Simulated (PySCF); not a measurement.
# RuOBr₂: relaxation and vibrations of the singlet

Where does singlet RuOBr₂ go from a T-shaped (ligand arrangement 2) start, is the end point a minimum, and what are its modes, charges and moments?

Program: PySCF 2.14.0. Level of theory: PBE0, basis Ru def2-SVP with ECP28, O def2-SVP, Br def2-SVP, scalar-relativistic core potentials, no spin–orbit coupling, density fitting. These are calculated values, not measurements.

## (1) Starting geometry

4 atoms, charge 0, spin multiplicity 1.

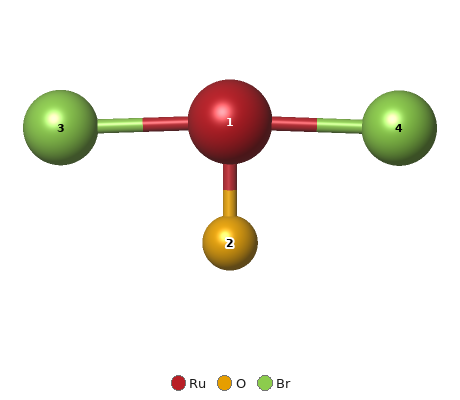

As it starts; ruthenium red, oxygen amber, bromine green; atoms are numbered from 1 in the order of the file.

```xyz
4
charge 0 multiplicity 1
Ru    0.0000    0.0000    0.0000
O     0.0000    0.0000    1.7100
Br    2.3885    0.0000    0.0834
Br   -2.3885    0.0000    0.0834
```

## (2) First SCF at the start

The steps below are one call of a driver around PySCF. For each, scf.py gives the equivalent set-up of the SCF; relaxations use the driver's own optimiser. After this first run the driver tries any further starts and a stability analysis.

scf.py reads:

```python
from pyscf import gto, scf, dft
mol = gto.M(atom='''
Ru     0.000000     0.000000     0.000000
O      0.000000     0.000000     1.710000
Br     2.388500     0.000000     0.083400
Br    -2.388500     0.000000     0.083400''',
    basis={'Ru': 'def2-SVP', 'O': 'def2-SVP', 'Br': 'def2-SVP'},
    ecp={'Ru': 'def2-SVP'},
    charge=0, spin=0)
mf = dft.RKS(mol, xc='PBE0')
mf.grids.atom_grid = (50, 194)
aux = {'Ru': 'def2-universal-JKFIT', 'O': 'def2-universal-JKFIT', 'Br': 'def2-universal-JKFIT'}
mf = mf.density_fit(auxbasis=aux)
mf.conv_tol = 1e-08
mf.diis_space = 10
mf.max_cycle = 60
mf.init_guess = 'minao'
mf.verbose = 4
mf.kernel()
```

Launch:

```bash
> OMP_NUM_THREADS=2 python axn.py task.json out
```

Standard output (excerpt; [...] marks lines left out):

```text
[... the frontier levels of the middle cycles are left out ...]
init E= -5305.7004395905
  HOMO = -0.561143181620429  LUMO = -0.529759970581851  gap/eV = 0.85398
cycle= 1 E= -5315.39708965494  delta_E= -9.7  |g|= 2.26  |ddm|=  3.7
  HOMO = 0.188259506918923  LUMO = 0.209109462225855  gap/eV = 0.56736
cycle= 2 E= -5298.84342447436  delta_E= 16.6  |g|= 5.98  |ddm|=   13
  HOMO = -0.237388385516945  LUMO = -0.205969517627788  gap/eV = 0.85495
cycle= 3 E= -5316.6959967938  delta_E= -17.9  |g|= 0.997  |ddm|= 12.4
cycle= 4 E= -5316.45350849474  delta_E= 0.242  |g|= 1.71  |ddm|= 1.63
cycle= 5 E= -5316.92534309618  delta_E= -0.472  |g|= 0.606  |ddm|= 1.25
cycle= 6 E= -5316.99078359231  delta_E= -0.0654  |g|= 0.213  |ddm|= 0.556
cycle= 7 E= -5316.99975926412  delta_E= -0.00898  |g|= 0.0209  |ddm|= 0.172
cycle= 8 E= -5316.99983281413  delta_E= -7.36e-05  |g|= 0.0159  |ddm|= 0.0325
cycle= 9 E= -5316.99989522117  delta_E= -6.24e-05  |g|= 0.00704  |ddm|= 0.0138
cycle= 10 E= -5316.9999133008  delta_E= -1.81e-05  |g|= 0.00205  |ddm|= 0.0146
cycle= 11 E= -5316.99991514921  delta_E= -1.85e-06  |g|= 0.00046  |ddm|= 0.00381
cycle= 12 E= -5316.99991538729  delta_E= -2.38e-07  |g|= 0.000194  |ddm|= 0.00228
cycle= 13 E= -5316.99991541588  delta_E= -2.86e-08  |g|= 6.5e-05  |ddm|= 0.000738
cycle= 14 E= -5316.99991541879  delta_E= -2.9e-09  |g|= 1.81e-05  |ddm|= 0.000289
  HOMO = -0.270710819488908  LUMO = -0.211345008739366  gap/eV = 1.61543
Extra cycle  E= -5316.99991541738  delta_E= 1.41e-09  |g|= 8.86e-05  |ddm|= 6e-05
converged SCF energy = -5316.99991541738
```

This step, with its further starts and checks, ran for 29 s (2 threads of Arm Neoverse V1, shared host).

The starts that the driver tried:

```csv
start,energy (Eh)
the minimal-basis guess,-5316.999915
a thermally smeared density,-5316.999915
a smeared PBE density,-5316.999915
```

The first run landed in a state that is too high. Following the other starts and the instabilities gains 4.0 kJ/mol (-5317.00143 Eh), and the work goes on from there.

## (3) Relaxation: T-shaped (ligand arrangement 2) start, singlet

The program finds C2v symmetry in the start, which this walk keeps. The walk stops when the largest gradient is under 0.0003 Eh/bohr and the energy has settled too.

Edit scf.py of step 2 so:

```diff
@@ -3,4 +3,4 @@
-Ru     0.000000     0.000000     0.000000
-O      0.000000     0.000000     1.710000
-Br     2.388500     0.000000     0.083400
-Br    -2.388500     0.000000     0.083400''',
+Ru     0.000000     0.000000    -0.146934
+O      0.000000     0.000000     1.563066
+Br     2.388500    -0.000000    -0.063534
+Br    -2.388500     0.000000    -0.063534''',
@@ -17 +16,0 @@
-mf.init_guess = 'minao'
```

Steps of the walk:

```csv
step,energy (Eh),change (kJ/mol),largest symmetric gradient (Eh/bohr)
0,-5317.001432,0.00,0.13649
1,-5317.038906,-98.39,0.03895
2,-5317.055562,-142.12,0.08754
3,-5317.068742,-176.72,0.02551
4,-5317.078487,-202.31,0.02283
5,-5317.088369,-228.25,0.02026
6,-5317.092200,-238.31,0.00577
7,-5317.092730,-239.70,0.00336
8,-5317.092768,-239.80,0.00133
9,-5317.092768,-239.80,0.00006
```

The walk took 42 s.

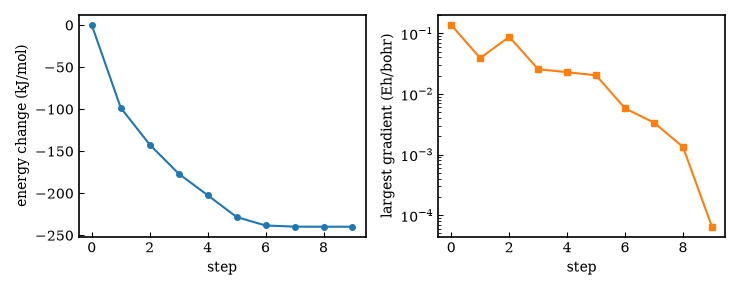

How energy and gradient fall.

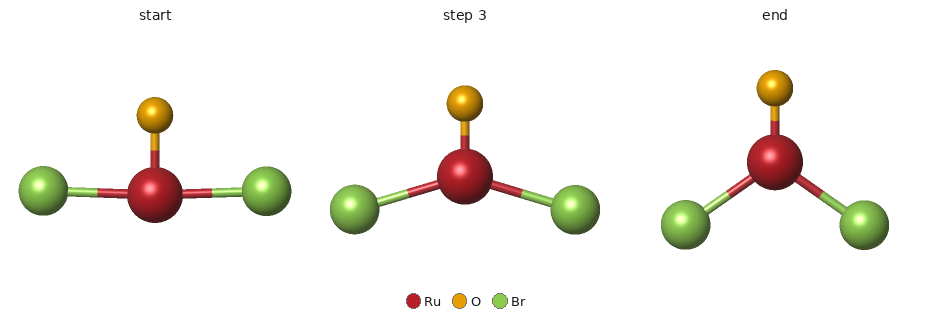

The geometry along the walk, at one scale.

After 9 steps and 239.8 kJ/mol it ends at C2v: Ru–Br 2.341 Å (×2), Ru–O 1.589 Å; Br–Ru–Br 109.7°, Br–Ru–O 125.2° (×2).

## (4) Is it a minimum? Harmonic modes

The point is checked on the finer grid, and tightened if its gradient asks for it. The Hessian and the dipole derivatives come from central differences of analytic gradients, with steps of 0.02 bohr.

Edit scf.py of step 3 so:

```diff
@@ -3,4 +3,4 @@
-Ru     0.000000     0.000000    -0.146934
-O      0.000000     0.000000     1.563066
-Br     2.388500    -0.000000    -0.063534
-Br    -2.388500     0.000000    -0.063534''',
+Ru    -0.000000    -0.000000     0.681830
+O      0.000000    -0.000000     2.271275
+Br     1.909601    -0.000000    -0.670994
+Br    -1.909601     0.000000    -0.670994''',
@@ -11 +11 @@
-mf.grids.atom_grid = (50, 194)
+mf.grids.atom_grid = (75, 302)
@@ -14 +14 @@
-mf.conv_tol = 1e-08
+mf.conv_tol = 1e-10
```

The driver hands on the density of the step before, so the log starts near convergence.

Log of the central SCF (cycles and frontier levels):

```text
init E= -5317.09294447756
  HOMO = -0.275703366753725  LUMO = -0.167173961020852  gap/eV = 2.95324
cycle= 1 E= -5317.09294447754  delta_E= 2e-11  |g|= 1.74e-05  |ddm|= 1.99e-05
  HOMO = -0.275702840462225  LUMO = -0.167176713575169  gap/eV = 2.95315
cycle= 2 E= -5317.09294447683  delta_E= 7.11e-10  |g|= 6.13e-05  |ddm|= 5.75e-05
  HOMO = -0.275703635840539  LUMO = -0.167175240707342  gap/eV = 2.95321
cycle= 3 E= -5317.09294447758  delta_E= -7.57e-10  |g|= 7.07e-06  |ddm|= 4.16e-05
  HOMO = -0.275703303234304  LUMO = -0.167174679386172  gap/eV = 2.95321
cycle= 4 E= -5317.0929444776  delta_E= -2e-11  |g|= 9.1e-07  |ddm|= 6.96e-06
  HOMO = -0.275703419071899  LUMO = -0.167174911295247  gap/eV = 2.95321
Extra cycle  E= -5317.09294447758  delta_E= 2.55e-11  |g|= 2.12e-06  |ddm|= 3.53e-06
converged SCF energy = -5317.09294447758
```

The whole step took 79 s.

Geometry: C2v; Ru–Br 2.340 Å (×2), Ru–O 1.589 Å; Br–Ru–Br 109.4°, Br–Ru–O 125.3° (×2).

Modes, for the most abundant isotopes:

| symmetry | ω (cm⁻¹) | IR (km/mol) | μ (u) | type |
| --- | --- | --- | --- | --- |
| a1 | 80 | 0.0 | 72.21 | bend |
| b1 | 140 | 1.3 | 26.30 | bend |
| b2 | 177 | 3.4 | 18.82 | bend |
| a1 | 276 | 9.3 | 72.45 | stretch |
| b2 | 320 | 65.0 | 81.69 | mixed |
| a1 | 1127 | 232 | 18.01 | stretch |

Every mode is real; the point is a minimum.

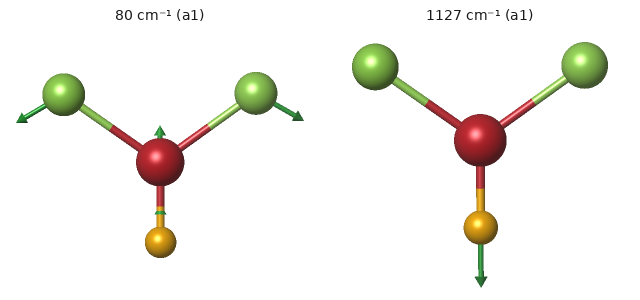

How the atoms move in 2 of the modes.

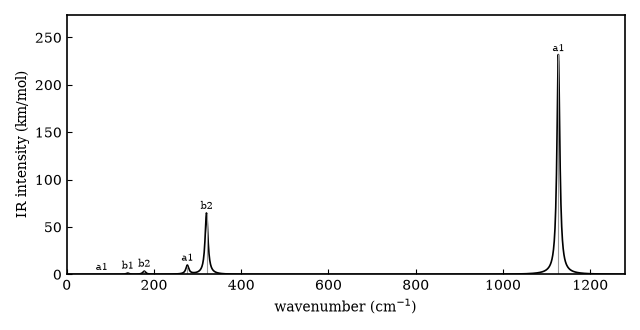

The harmonic infrared spectrum (widths in cm⁻¹). Lines are broadened to a width of 8 cm⁻¹ (Lorentzian).

Constants and moments:

```
Dipole moment                                                   : 0.37 D
Highest occupied level                                          : -7.50 eV
Lowest empty level                                              : -4.55 eV
Rotational constants                                            : 0.08389, 0.02929, 0.02171 cm⁻¹
Zero-point energy                                               : 12.7 kJ/mol
Principal polarisabilities                                      : 43.4, 73.1, 99.5 bohr³
Atomisation energy without zero-point energy                    : 1048 kJ/mol
Principal traceless quadrupole moments about the centre of mass : -0.69, 0.14, 0.55 D Å
Entropy at 298.15 K and 1 bar                                   : 347.9 J/(mol K)
Heat capacity Cp at 298.15 K                                    : 72.4 J/(mol K)
Enthalpy at 298.15 K above 0 K                                  : 17.53 kJ/mol
Rotational symmetry number                                      : 2
```

Charges (e) and bond orders:

```json
{"atom": "Ru1", "Mulliken": "0.51", "Löwdin": "-0.46", "polar tensor": "1.54", "Mayer order to Ru1": "–"}
{"atom": "O2", "Mulliken": "-0.27", "Löwdin": "0.06", "polar tensor": "-0.73", "Mayer order to Ru1": "2.08"}
{"atom": "Br3,4", "Mulliken": "-0.12", "Löwdin": "0.20", "polar tensor": "-0.40", "Mayer order to Ru1": "1.21"}
```

Mulliken populations on Ru1 (outside its core potential): s 2.46, p 6.46, d 6.54, f 0.03.

## (5) The broken-symmetry singlet

A stability analysis found the closed shell of the lowest minimum unstable towards spin polarisation, so the unrestricted solution is followed.

The program finds C2v symmetry in the start, which may break.

Edit scf.py of step 4 so:

```diff
@@ -3,4 +3,4 @@
-Ru    -0.000000    -0.000000     0.681830
-O      0.000000    -0.000000     2.271275
-Br     1.909601    -0.000000    -0.670994
-Br    -1.909601     0.000000    -0.670994''',
+Ru     0.000000     0.000000     0.682183
+O      0.000000     0.000000     2.271628
+Br     1.909601    -0.000000    -0.670642
+Br    -1.909601     0.000000    -0.670642''',
@@ -10,2 +10,2 @@
-mf = dft.RKS(mol, xc='PBE0')
-mf.grids.atom_grid = (75, 302)
+mf = dft.UKS(mol, xc='PBE0')
+mf.grids.atom_grid = (50, 194)
@@ -14 +14 @@
-mf.conv_tol = 1e-10
+mf.conv_tol = 1e-08
```

The optimiser's trace:

```csv
step,energy (Eh),change (kJ/mol),largest gradient (Eh/bohr)
0,-5317.094107,0.00,0.01344
1,-5317.094292,-0.49,0.00387
2,-5317.094323,-0.57,0.00115
3,-5317.094348,-0.63,0.00189
4,-5317.094342,-0.62,0.00111
5,-5317.094336,-0.60,0.00073
6,-5317.094351,-0.64,0.00016
7,-5317.094350,-0.64,0.00003
```

The walk took 55 s.

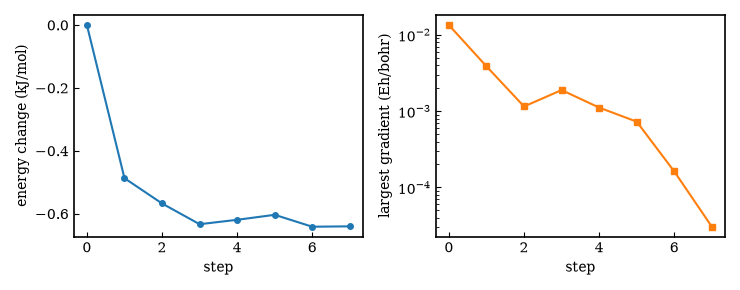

Energy and largest gradient along the walk.

It settles in C2v symmetry, 0.6 kJ/mol below the start, after 7 steps: Ru–Br 2.346 Å (×2), Ru–O 1.601 Å; Br–Ru–Br 111.9°, Br–Ru–O 124.0° (×2).

## (6) Is it a minimum? Harmonic modes

The point was taken to the finer grid, but the Hessian ran out of time, so its nature is unknown.

## (7) What came out

```
                            quantity                                                                   value
                             minimum         singlet, C2v (closed shell, unstable towards spin polarisation)
                            geometry  Ru–Br 2.340 Å (×2), Ru–O 1.589 Å; Br–Ru–Br 109.4°, Br–Ru–O 125.3° (×2)
                  wavenumbers (cm⁻¹)              80 (a1), 140 (b1), 177 (b2), 276 (a1), 320 (b2), 1127 (a1)
                       dipole moment                                                                  0.37 D
highest occupied, lowest empty level                                                         -7.50, -4.55 eV
          polar-tensor charge of Ru1                                                                 +1.54 e
                   zero-point energy                                                             12.7 kJ/mol
```

The T-shaped (ligand arrangement 2) start keeps its C2v symmetry and ends in a minimum. The strongest infrared band lies at 1127 cm⁻¹ (a1, stretch). The first SCF alone would have been 4 kJ/mol too high. Only this shape and spin were tried, so other structures or states may lie lower. The closed shell proved unstable towards spin polarisation, so a lower open-shell solution exists.

The search up to here ran for 4.7 min (2 threads of Arm Neoverse V1, shared host).
